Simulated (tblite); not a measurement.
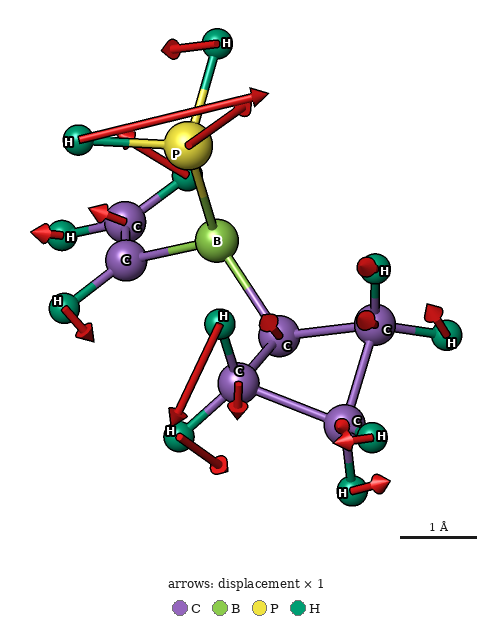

This is a relaxation of C6H11BP (multiplicity 2). The starting structure is drawn; red arrows show the displacements, at their true length. The two geometries are superimposed by the best rigid fit.

Style: ball-and-stick. Shown from a free direction.

Level of theory: GFN2-xTB geometry optimisation, gas phase (tblite 0.8.0). 

What did the optimiser do to the structure, and how much energy did it gain?

Answer. After 163 geometry steps the energy has fallen by 2.888 eV. The largest move after the best rigid fit is that of an H atom, 2.62 Å. Largest moves by element: H 2.62 Å, P 1.61 Å, C 0.63 Å, B 0.13 Å. Among the contacts that change: H–P 1.471 → 1.386 Å, B–C 1.558 → 1.485 Å, B–P 1.945 → 1.910 Å, C–H 1.120 → 1.092 Å. Bond angles that change, for instance: B–C–C 110.1° → 133.4°, B–C–C 119.4° → 134.8°, H–C–H 117.8° → 107.6°.

Cost: the GFN2-xTB geometry optimisation behind this (19 atoms in its input) took 1.3 s on one thread of Arm Neoverse V1, with a peak memory of 0.18 GiB. The host was shared, so the time is rough.
